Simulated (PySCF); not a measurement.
# C₃H₁₀BP: core binding energies at several levels of theory

Aim: compute the core binding energies of C₃H₁₀BP (`CC(C)BP`) at several levels, and see how far they spread and what each costs.

Programs: PySCF 2.14.0, with density-fitted response routines of our own. Each step states its level of theory. These are calculated values for one molecule in the gas phase, unless marked as measured. Atoms are numbered from 0 throughout.

### Step 1. Starting geometry

15 atoms, charge 0, multiplicity 1; geometry from: GFN2-xTB. The atoms were then displaced at random by about 0.01 Å, so the start is not that level's minimum.

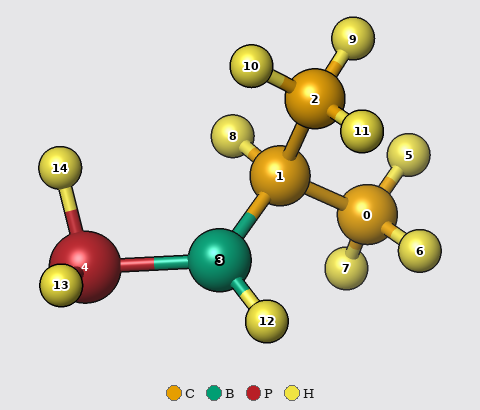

The starting geometry (carbon amber, boron teal, phosphorus red, hydrogen yellow), atoms numbered.

### Step 2. Geometry optimisation at PBE0-D3(BJ)/def2-SVP

Job settings and geometry (Å):

```
{"job": {"xc": "PBE0", "basis": "def2-SVP", "d3": "d3bj", "grid": 1, "shake": 0.01, "kind": "geom"}, "charge": 0, "multiplicity": 1}
C     -1.616750    -0.334340    -0.755100
C     -0.357630    -0.297880     0.073510
C     -0.533740     0.700830     1.228990
B      0.962690     0.127510    -0.766240
P      2.504170    -0.859480    -0.632970
H     -2.496210    -0.572140    -0.143200
H     -1.812290     0.669320    -1.192910
H     -1.543050    -1.026400    -1.573200
H     -0.236520    -1.283940     0.541600
H     -1.380630     0.435590     1.853740
H      0.358930     0.699710     1.885190
H     -0.652460     1.711780     0.860850
H      0.836030     1.007910    -1.552040
H      3.434550     0.154810    -0.563610
H      2.517580    -1.150650     0.728160
```

Command:

```console
> OMP_NUM_THREADS=1 python probes_run.py task.json out
```

The driver reads the jobs from task.json and runs them one after another.

Log:

```text
step   0  E = -486.00534129  max force = 0.035775
step   1  E = -486.01151367  max force = 0.004407
step   2  E = -486.01169166  max force = 0.001634
step   3  E = -486.01173722  max force = 0.000830
step   4  E = -486.01175008  max force = 0.000533
step   5  E = -486.01175351  max force = 0.000167
optimisation converged
```

Run time: 31 s. Hardware: 1 thread of Arm Neoverse V1, shared host; peak memory 0.53 GiB.

Along the way:

```
step  energy from step 0 (eV)  largest force component (eV/Å)
   0                   0.0000                          1.8396
   1                  -0.1680                          0.2266
   2                  -0.1728                          0.0840
   3                  -0.1740                          0.0427
   4                  -0.1744                          0.0274
   5                  -0.1745                          0.0086
```

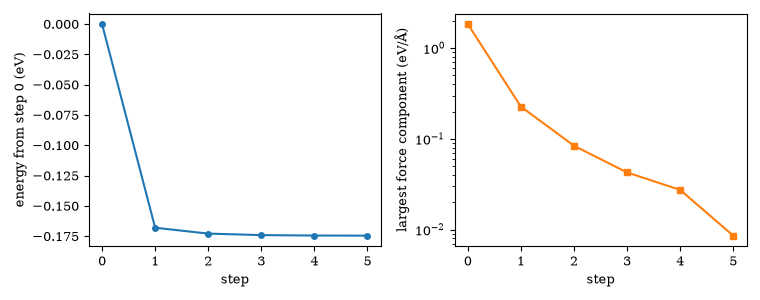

Energy and largest force along the relaxation.

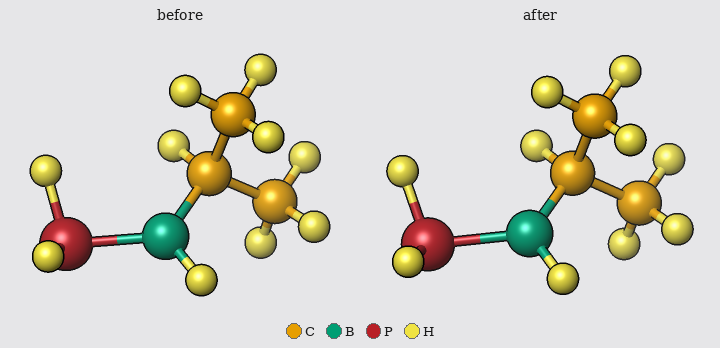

Before and after, at one scale.

Close pairs (by a distance rule), those that changed most:

```
  bond  before (Å)  after (Å)  change (Å)
 C1–B3       1.622      1.572      -0.049
 B3–P4       1.835      1.879      +0.044
P4–H13       1.378      1.420      +0.042
P4–H14       1.392      1.422      +0.030
 C0–H7       1.074      1.101      +0.027
B3–H12       1.187      1.213      +0.026
 C0–C1       1.508      1.528      +0.020
C2–H11       1.082      1.102      +0.020
```

The final coordinates are the input of the step that follows.

```
                         at the end point                value
  point group (found at 0.08 Å tolerance)                   C1
rotational constants (GHz, main isotopes)  7.132, 1.840, 1.605
                        dipole moment (D)                 1.06
```

### Step 3. Core-electron binding energies: SCAN, X2C

Job settings and geometry (Å):

```
{"job": {"kind": "xps"}, "charge": 0, "multiplicity": 1}
C     -1.607397    -0.381031    -0.700805
C     -0.345680    -0.365239     0.161268
C     -0.465065     0.663204     1.299137
B      0.943295     0.041938    -0.642165
P      2.559604    -0.911932    -0.546344
H     -2.497070    -0.639956    -0.102211
H     -1.787192     0.606583    -1.155744
H     -1.535770    -1.113408    -1.519784
H     -0.216663    -1.359929     0.624641
H     -1.349573     0.447859     1.921672
H      0.415878     0.657564     1.960019
H     -0.581919     1.686019     0.904719
H      0.892437     0.960600    -1.432905
H      3.544172     0.110906    -0.556452
H      2.629528    -1.290520     0.822065
```

Method: delta-SCF UKS SCAN, pcX-2 on the ionised atom, pcseg-1 elsewhere, spin-free X2C.

Log:

```text
ground state, core basis on atom 0 (C), 155 functions
  cycle   1  E = -487.15432763  |g| = 4.82e-01
  cycle   2  E = -487.08762565  |g| = 6.82e-01
  cycle   3  E = -487.22141706  |g| = 7.06e-02
  cycle   4  E = -487.22266218  |g| = 3.41e-02
  cycle   5  E = -487.22304770  |g| = 1.05e-02
  cycle   6  E = -487.22308275  |g| = 3.38e-03
  cycle   7  E = -487.22308726  |g| = 6.03e-04
  cycle   8  E = -487.22308830  |g| = 1.43e-04
  E(ground) = -487.25185189 Eh
hole in C 1s of atom 0
  cycle   1  E = -475.98749040  |g| = 1.50e+00
  cycle   2  E = -475.27464796  |g| = 1.82e+00
  cycle   3  E = -476.49196174  |g| = 3.46e-01
  cycle   4  E = -476.51039302  |g| = 2.33e-01
  cycle   5  E = -476.54773119  |g| = 7.32e-02
  cycle   6  E = -476.55121882  |g| = 2.03e-02
  cycle   7  E = -476.55146340  |g| = 6.44e-03
  cycle   8  E = -476.55148905  |g| = 2.16e-03
  cycle   9  E = -476.55149362  |g| = 1.11e-03
  cycle  10  E = -476.55149501  |g| = 4.69e-04
  E(ion) = -476.57944309 Eh   <S^2> = 0.7692   hole on atom = 1.000   binding energy = 290.411 eV
ground state, core basis on atom 1 (C), 155 functions
  cycle   1  E = -487.22359878  |g| = 5.95e-02
  cycle   2  E = -487.22354239  |g| = 2.57e-02
  cycle   3  E = -487.22360403  |g| = 2.02e-02
  cycle   4  E = -487.22370987  |g| = 1.21e-03
  cycle   5  E = -487.22371145  |g| = 3.46e-04
  E(ground) = -487.25277934 Eh
hole in C 1s of atom 1
  cycle   1  E = -475.98796105  |g| = 1.52e+00
  cycle   2  E = -474.99566179  |g| = 2.00e+00
  cycle   3  E = -476.46551878  |g| = 4.15e-01
  cycle   4  E = -476.47564392  |g| = 3.32e-01
  cycle   5  E = -476.56110980  |g| = 7.44e-02
  cycle   6  E = -476.56446229  |g| = 1.43e-02
  cycle   7  E = -476.56458039  |g| = 7.23e-03
  cycle   8  E = -476.56461090  |g| = 1.89e-03
  cycle   9  E = -476.56461557  |g| = 1.02e-03
  cycle  10  E = -476.56461625  |g| = 3.95e-04
  E(ion) = -476.59225772 Eh   <S^2> = 0.7688   hole on atom = 1.000   binding energy = 290.088 eV
ground state, core basis on atom 3 (B), 155 functions
  cycle   1  E = -487.21447478  |g| = 4.86e-02
  cycle   2  E = -487.21420135  |g| = 3.60e-02
  cycle   3  E = -487.21445619  |g| = 2.29e-02
  cycle   4  E = -487.21464483  |g| = 3.58e-03
  cycle   5  E = -487.21464862  |g| = 5.04e-04
  cycle   6  E = -487.21464831  |g| = 1.12e-04
  E(ground) = -487.24547952 Eh
hole in B 1s of atom 3
  cycle   1  E = -479.60095793  |g| = 1.17e+00
  cycle   2  E = -477.97026516  |g| = 1.92e+00
  cycle   3  E = -479.84887873  |g| = 4.90e-01
  cycle   4  E = -479.89157586  |g| = 4.18e-01
  cycle   5  E = -480.02933174  |g| = 8.45e-02
  cycle   6  E = -480.03329752  |g| = 5.05e-02
  cycle   7  E = -480.03481143  |g| = 1.66e-02
  cycle   8  E = -480.03510756  |g| = 7.60e-03
  cycle   9  E = -480.03521198  |g| = 5.75e-03
  cycle  10  E = -480.03528315  |g| = 4.55e-03
  cycle  11  E = -480.03531405  |g| = 2.36e-03
  cycle  12  E = -480.03532116  |g| = 7.85e-04
  cycle  13  E = -480.03532411  |g| = 3.95e-04
  E(ion) = -480.06717018 Eh   <S^2> = 0.9063   hole on atom = 1.000   binding energy = 195.332 eV
ground state, core basis on atom 4 (P), 166 functions
  cycle   1  E = -487.33616776  |g| = 3.39e-01
  cycle   2  E = -487.33611107  |g| = 2.99e-02
  cycle   3  E = -487.33578430  |g| = 4.40e-02
  cycle   4  E = -487.33641378  |g| = 6.05e-03
  cycle   5  E = -487.33642180  |g| = 2.99e-03
  cycle   6  E = -487.33642430  |g| = 2.11e-04
  E(ground) = -487.33564179 Eh
hole in P 1s of atom 4
  cycle   1  E = -407.18538239  |g| = 4.72e+00
  cycle   2  E = -406.65265951  |g| = 2.39e+00
  cycle   3  E = -406.28869429  |g| = 1.54e+00
  cycle   4  E = -408.18714709  |g| = 4.80e-01
  cycle   5  E = -408.29477996  |g| = 2.50e-01
  cycle   6  E = -408.33135358  |g| = 7.00e-02
  cycle   7  E = -408.33389374  |g| = 2.74e-02
  cycle   8  E = -408.33427012  |g| = 6.77e-03
  cycle   9  E = -408.33429306  |g| = 2.98e-03
  cycle  10  E = -408.33429870  |g| = 5.10e-04
  cycle  11  E = -408.33429789  |g| = 2.36e-04
  E(ion) = -408.33414124 Eh   <S^2> = 0.7518   hole on atom = 1.000   binding energy = 2149.740 eV
hole in P 2p of atom 4
  cycle   1  E = -481.92142081  |g| = 1.38e+00
  cycle   2  E = -481.64463214  |g| = 1.28e+00
  cycle   3  E = -482.22298663  |g| = 3.67e-01
  cycle   4  E = -482.29921100  |g| = 1.53e-01
  cycle   5  E = -482.31041061  |g| = 5.00e-02
  cycle   6  E = -482.31177684  |g| = 1.11e-02
  cycle   7  E = -482.31183684  |g| = 5.48e-03
  cycle   8  E = -482.31185334  |g| = 1.09e-03
  cycle   9  E = -482.31185476  |g| = 6.73e-04
  cycle  10  E = -482.31185432  |g| = 2.55e-04
  E(ion) = -482.32147850 Eh   <S^2> = 0.7533   hole on atom = 1.002   binding energy = 136.442 eV
  2p3/2 = 136.206 eV   2p1/2 = 137.098 eV
```

Run time: 35 s. Hardware: 1 thread of Arm Neoverse V1, shared host; peak memory 0.7 GiB.

Binding energies by hole, beside the orbital energy of the ground state; the difference holds orbital relaxation and, for a density functional, its self-interaction error:

```
     hole  stands for                  environment  ΔSCF (eV; 2p as the shell's mean)  −ε (eV)   ⟨S²⟩
C1s on C0      C0, C2                methyl carbon                             290.41    273.4  0.769
C1s on C1          C1           sp3 CH bonded to B                             290.09    273.4  0.769
B1s on B3          B3      boron bonded to C, P, H                  195.33 (doubtful)    180.3  0.906
P1s on P4          P4  phosphorus bonded to B, 2 H                            2149.74   2092.5  0.752
P2p on P4          P4  phosphorus bonded to B, 2 H                             136.50    125.5  0.753
```

Each hole run stands for the others of its class of like atoms.

Doubtful: the ion did not converge, its hole moved, or its ⟨S²⟩ is well above 0.75.

With the spin-orbit splitting: P4 2p3/2 136.21, 2p1/2 137.10 eV. The table gives each 2p level as the mean over the whole 2p shell (two parts 2p3/2, one part 2p1/2), which differs a little from the single hole in the log.

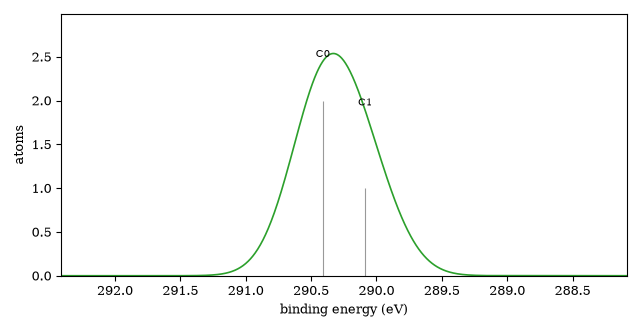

The C1s photoelectron lines, weighted by the number of atoms. Lines are broadened to a width of 0.60 eV (Gaussian).

### Step 4. X-ray photoelectron lines: B3LYP, X2C

The job, as its differences from that of step 3:

```diff
@@ -1,2 +1,2 @@
-{"job": {"kind": "xps"}, "charge": 0, "multiplicity": 1}
+{"job": {"kind": "xps", "xc": "B3LYP"}, "charge": 0, "multiplicity": 1}
 C     -1.607397    -0.381031    -0.700805
```

Method: delta-SCF UKS B3LYP, pcX-2 on the ionised atom, pcseg-1 elsewhere, spin-free X2C.

Log:

```text
ground state, core basis on atom 0 (C), 155 functions
  cycle   1  E = -487.28241305  |g| = 3.88e-01
  cycle   2  E = -487.25575396  |g| = 5.03e-01
  cycle   3  E = -487.32655054  |g| = 4.07e-02
  cycle   4  E = -487.32691750  |g| = 2.07e-02
  cycle   5  E = -487.32704232  |g| = 4.44e-03
  cycle   6  E = -487.32704762  |g| = 1.28e-03
  cycle   7  E = -487.32704900  |g| = 1.49e-04
  E(ground) = -487.32674069 Eh
hole in C 1s of atom 0
  cycle   1  E = -476.09407216  |g| = 1.51e+00
  cycle   2  E = -475.58753592  |g| = 1.72e+00
  cycle   3  E = -476.61946410  |g| = 2.63e-01
  cycle   4  E = -476.64554555  |g| = 8.22e-02
  cycle   5  E = -476.64924198  |g| = 3.28e-02
  cycle   6  E = -476.64992656  |g| = 6.52e-03
  cycle   7  E = -476.64995451  |g| = 2.12e-03
  cycle   8  E = -476.64995728  |g| = 8.99e-04
  cycle   9  E = -476.64995880  |g| = 3.63e-04
  E(ion) = -476.64966212 Eh   <S^2> = 0.7600   hole on atom = 1.000   binding energy = 290.538 eV
ground state, core basis on atom 1 (C), 155 functions
  cycle   1  E = -487.32695585  |g| = 4.21e-02
  cycle   2  E = -487.32692814  |g| = 1.71e-02
  cycle   3  E = -487.32693732  |g| = 1.56e-02
  cycle   4  E = -487.32700046  |g| = 9.18e-04
  cycle   5  E = -487.32699833  |g| = 1.81e-04
  E(ground) = -487.32691100 Eh
hole in C 1s of atom 1
  cycle   1  E = -476.09527722  |g| = 1.52e+00
  cycle   2  E = -475.37212249  |g| = 1.87e+00
  cycle   3  E = -476.61490186  |g| = 3.10e-01
  cycle   4  E = -476.64653982  |g| = 1.53e-01
  cycle   5  E = -476.66300547  |g| = 4.02e-02
  cycle   6  E = -476.66404113  |g| = 6.14e-03
  cycle   7  E = -476.66406161  |g| = 2.36e-03
  cycle   8  E = -476.66406466  |g| = 7.59e-04
  cycle   9  E = -476.66406595  |g| = 3.23e-04
  E(ion) = -476.66393869 Eh   <S^2> = 0.7598   hole on atom = 1.000   binding energy = 290.154 eV
ground state, core basis on atom 3 (B), 155 functions
  cycle   1  E = -487.32051678  |g| = 3.32e-02
  cycle   2  E = -487.32049751  |g| = 1.53e-02
  cycle   3  E = -487.32052959  |g| = 1.10e-02
  cycle   4  E = -487.32056303  |g| = 5.89e-04
  cycle   5  E = -487.32056281  |g| = 1.23e-04
  E(ground) = -487.32034165 Eh
hole in B 1s of atom 3
  cycle   1  E = -479.69217137  |g| = 1.17e+00
  cycle   2  E = -478.26081243  |g| = 1.85e+00
  cycle   3  E = -479.97836102  |g| = 4.52e-01
  cycle   4  E = -480.07957463  |g| = 2.55e-01
  cycle   5  E = -480.12639640  |g| = 6.26e-02
  cycle   6  E = -480.12863073  |g| = 2.38e-02
  cycle   7  E = -480.12901818  |g| = 5.89e-03
  cycle   8  E = -480.12910852  |g| = 3.71e-03
  cycle   9  E = -480.12920472  |g| = 2.59e-03
  cycle  10  E = -480.12926099  |g| = 2.07e-03
  cycle  11  E = -480.12926751  |g| = 1.09e-03
  cycle  12  E = -480.12926835  |g| = 1.28e-04
  E(ion) = -480.12912014 Eh   <S^2> = 0.8261   hole on atom = 1.000   binding energy = 195.683 eV
ground state, core basis on atom 4 (P), 166 functions
  cycle   1  E = -487.42136027  |g| = 1.92e-01
  cycle   2  E = -487.42147322  |g| = 3.32e-02
  cycle   3  E = -487.42151122  |g| = 1.68e-02
  cycle   4  E = -487.42154872  |g| = 3.16e-03
  cycle   5  E = -487.42155099  |g| = 6.39e-04
  cycle   6  E = -487.42155124  |g| = 9.69e-05
  E(ground) = -487.42177309 Eh
hole in P 1s of atom 4
  cycle   1  E = -407.34232161  |g| = 4.76e+00
  cycle   2  E = -407.68424418  |g| = 2.08e+00
  cycle   3  E = -408.22436494  |g| = 6.95e-01
  cycle   4  E = -408.44474248  |g| = 2.57e-01
  cycle   5  E = -408.48022413  |g| = 7.90e-02
  cycle   6  E = -408.48335718  |g| = 1.51e-02
  cycle   7  E = -408.48347409  |g| = 5.38e-03
  cycle   8  E = -408.48348934  |g| = 7.16e-04
  cycle   9  E = -408.48349017  |g| = 3.56e-04
  E(ion) = -408.48376124 Eh   <S^2> = 0.7517   hole on atom = 1.000   binding energy = 2148.013 eV
hole in P 2p of atom 4
  cycle   1  E = -482.03241094  |g| = 1.37e+00
  cycle   2  E = -482.03888132  |g| = 1.08e+00
  cycle   3  E = -482.39312121  |g| = 1.81e-01
  cycle   4  E = -482.40843192  |g| = 9.36e-02
  cycle   5  E = -482.41285728  |g| = 2.49e-02
  cycle   6  E = -482.41319034  |g| = 3.19e-03
  cycle   7  E = -482.41319605  |g| = 8.22e-04
  cycle   8  E = -482.41319659  |g| = 3.43e-04
  E(ion) = -482.41346971 Eh   <S^2> = 0.7524   hole on atom = 1.002   binding energy = 136.283 eV
  2p3/2 = 136.046 eV   2p1/2 = 136.931 eV
```

Run time: 36 s. Hardware: 1 thread of Arm Neoverse V1, shared host; peak memory 0.71 GiB.

The holes in one table. −ε is the ground-state orbital energy:

```
     hole  stands for                  environment  ΔSCF (eV; 2p as the shell's mean)  −ε (eV)   ⟨S²⟩
C1s on C0      C0, C2                methyl carbon                             290.54    276.8  0.760
C1s on C1          C1           sp3 CH bonded to B                             290.15    276.7  0.760
B1s on B3          B3      boron bonded to C, P, H                             195.68    183.9  0.826
P1s on P4          P4  phosphorus bonded to B, 2 H                            2148.01   2102.0  0.752
P2p on P4          P4  phosphorus bonded to B, 2 H                             136.34    127.8  0.752
```

Each hole run stands for the others of its class of like atoms.

With the spin-orbit splitting: P4 2p3/2 136.05, 2p1/2 136.93 eV. The table gives each 2p level as the mean over the whole 2p shell (two parts 2p3/2, one part 2p1/2), which differs a little from the single hole in the log.

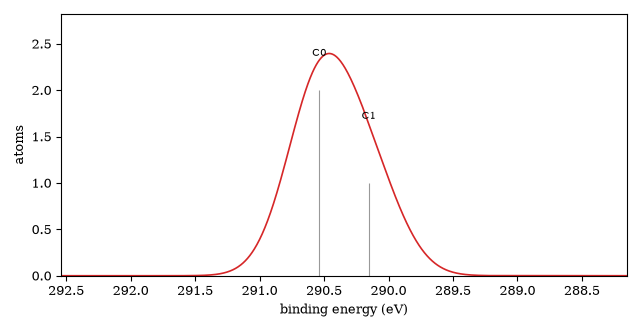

The C1s photoelectron lines, weighted by the number of atoms. Lines are broadened to a width of 0.60 eV (Gaussian).

### Step 5. X-ray photoelectron lines: PBE0, X2C

The job, as its differences from that of step 4:

```diff
@@ -1,2 +1,2 @@
-{"job": {"kind": "xps", "xc": "B3LYP"}, "charge": 0, "multiplicity": 1}
+{"job": {"kind": "xps", "xc": "PBE0"}, "charge": 0, "multiplicity": 1}
 C     -1.607397    -0.381031    -0.700805
```

With the program's defaults for keys left out, this is: delta-SCF UKS PBE0, pcX-2 on the ionised atom, pcseg-1 elsewhere, spin-free X2C.

Log:

```text
ground state, core basis on atom 0 (C), 155 functions
  cycle   1  E = -486.94105932  |g| = 3.34e-01
  cycle   2  E = -486.93108109  |g| = 3.95e-01
  cycle   3  E = -486.97466945  |g| = 3.42e-02
  cycle   4  E = -486.97492400  |g| = 1.73e-02
  cycle   5  E = -486.97501326  |g| = 3.27e-03
  cycle   6  E = -486.97501600  |g| = 9.80e-04
  cycle   7  E = -486.97501490  |g| = 1.19e-04
  E(ground) = -486.97475885 Eh
hole in C 1s of atom 0
  cycle   1  E = -475.76354673  |g| = 1.51e+00
  cycle   2  E = -475.40470110  |g| = 1.59e+00
  cycle   3  E = -476.29186713  |g| = 2.48e-01
  cycle   4  E = -476.31629942  |g| = 6.11e-02
  cycle   5  E = -476.31819231  |g| = 2.54e-02
  cycle   6  E = -476.31859045  |g| = 5.35e-03
  cycle   7  E = -476.31861198  |g| = 2.12e-03
  cycle   8  E = -476.31861617  |g| = 9.10e-04
  cycle   9  E = -476.31861713  |g| = 3.36e-04
  E(ion) = -476.31838123 Eh   <S^2> = 0.7632   hole on atom = 1.000   binding energy = 289.975 eV
ground state, core basis on atom 1 (C), 155 functions
  cycle   1  E = -486.97584715  |g| = 5.83e-02
  cycle   2  E = -486.97583288  |g| = 1.54e-02
  cycle   3  E = -486.97582398  |g| = 1.62e-02
  cycle   4  E = -486.97589125  |g| = 8.71e-04
  cycle   5  E = -486.97589187  |g| = 1.37e-04
  E(ground) = -486.97581436 Eh
hole in C 1s of atom 1
  cycle   1  E = -475.76262101  |g| = 1.52e+00
  cycle   2  E = -475.19892770  |g| = 1.75e+00
  cycle   3  E = -476.28659034  |g| = 2.96e-01
  cycle   4  E = -476.31951437  |g| = 1.20e-01
  cycle   5  E = -476.32939639  |g| = 3.39e-02
  cycle   6  E = -476.33014200  |g| = 4.77e-03
  cycle   7  E = -476.33015596  |g| = 2.13e-03
  cycle   8  E = -476.33016022  |g| = 8.10e-04
  cycle   9  E = -476.33016200  |g| = 3.07e-04
  E(ion) = -476.33005454 Eh   <S^2> = 0.7630   hole on atom = 1.000   binding energy = 289.686 eV
ground state, core basis on atom 3 (B), 155 functions
  cycle   1  E = -486.96854790  |g| = 4.67e-02
  cycle   2  E = -486.96852678  |g| = 1.85e-02
  cycle   3  E = -486.96856473  |g| = 1.42e-02
  cycle   4  E = -486.96861774  |g| = 6.34e-04
  cycle   5  E = -486.96861823  |g| = 1.24e-04
  E(ground) = -486.96842460 Eh
hole in B 1s of atom 3
  cycle   1  E = -479.36314749  |g| = 1.17e+00
  cycle   2  E = -478.11606327  |g| = 1.74e+00
  cycle   3  E = -479.65442209  |g| = 4.44e-01
  cycle   4  E = -479.76570897  |g| = 2.09e-01
  cycle   5  E = -479.79663609  |g| = 5.56e-02
  cycle   6  E = -479.79853572  |g| = 1.84e-02
  cycle   7  E = -479.79891689  |g| = 7.62e-03
  cycle   8  E = -479.79913698  |g| = 6.16e-03
  cycle   9  E = -479.79947112  |g| = 4.80e-03
  cycle  10  E = -479.79958285  |g| = 3.68e-03
  cycle  11  E = -479.79959132  |g| = 1.25e-03
  cycle  12  E = -479.79959243  |g| = 4.60e-04
  E(ion) = -479.79947654 Eh   <S^2> = 0.9032   hole on atom = 1.000   binding energy = 195.077 eV
ground state, core basis on atom 4 (P), 166 functions
  cycle   1  E = -487.06945922  |g| = 2.41e-01
  cycle   2  E = -487.06953405  |g| = 2.33e-02
  cycle   3  E = -487.06954633  |g| = 1.35e-02
  cycle   4  E = -487.06956862  |g| = 3.23e-03
  cycle   5  E = -487.06957199  |g| = 4.38e-04
  E(ground) = -487.06980227 Eh
hole in P 1s of atom 4
  cycle   1  E = -407.01728019  |g| = 4.76e+00
  cycle   2  E = -407.50515914  |g| = 1.93e+00
  cycle   3  E = -407.99193919  |g| = 5.69e-01
  cycle   4  E = -408.13476517  |g| = 2.03e-01
  cycle   5  E = -408.15699966  |g| = 5.73e-02
  cycle   6  E = -408.15864642  |g| = 9.54e-03
  cycle   7  E = -408.15869463  |g| = 3.38e-03
  cycle   8  E = -408.15870084  |g| = 4.64e-04
  E(ion) = -408.15897831 Eh   <S^2> = 0.7517   hole on atom = 1.000   binding energy = 2147.273 eV
hole in P 2p of atom 4
  cycle   1  E = -481.69008124  |g| = 1.36e+00
  cycle   2  E = -481.76466882  |g| = 9.89e-01
  cycle   3  E = -482.05651611  |g| = 1.52e-01
  cycle   4  E = -482.06739413  |g| = 7.78e-02
  cycle   5  E = -482.07047172  |g| = 1.95e-02
  cycle   6  E = -482.07067480  |g| = 2.55e-03
  cycle   7  E = -482.07067875  |g| = 7.62e-04
  cycle   8  E = -482.07067945  |g| = 2.78e-04
  E(ion) = -482.07095475 Eh   <S^2> = 0.7528   hole on atom = 1.002   binding energy = 136.026 eV
  2p3/2 = 135.786 eV   2p1/2 = 136.668 eV
```

Wall time 36 s (1 thread of Arm Neoverse V1, shared host); peak memory 0.72 GiB.

The holes in one table. −ε is the ground-state orbital energy:

```
     hole  stands for                  environment  ΔSCF (eV; 2p as the shell's mean)  −ε (eV)   ⟨S²⟩
C1s on C0      C0, C2                methyl carbon                             289.97    278.1  0.763
C1s on C1          C1           sp3 CH bonded to B                             289.69    278.2  0.763
B1s on B3          B3      boron bonded to C, P, H                  195.08 (doubtful)    184.9  0.903
P1s on P4          P4  phosphorus bonded to B, 2 H                            2147.27   2106.2  0.752
P2p on P4          P4  phosphorus bonded to B, 2 H                             136.08    128.7  0.753
```

Each hole run stands for the others of its class of like atoms.

Doubtful: the ion did not converge, its hole moved, or its ⟨S²⟩ is well above 0.75.

With the spin-orbit splitting: P4 2p3/2 135.79, 2p1/2 136.67 eV. The table gives each 2p level as the mean over the whole 2p shell (two parts 2p3/2, one part 2p1/2), which differs a little from the single hole in the log.

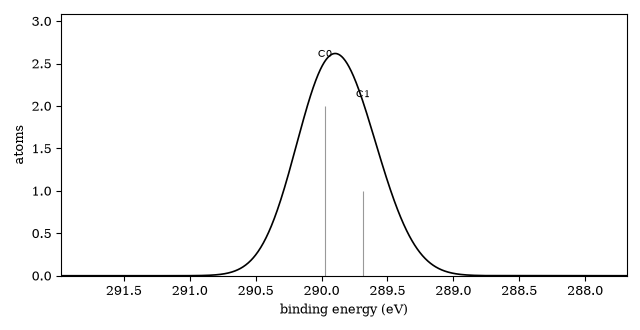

The C1s photoelectron lines, weighted by the number of atoms. Lines are broadened to a width of 0.60 eV (Gaussian).

(Continued in part 2 of 3.)
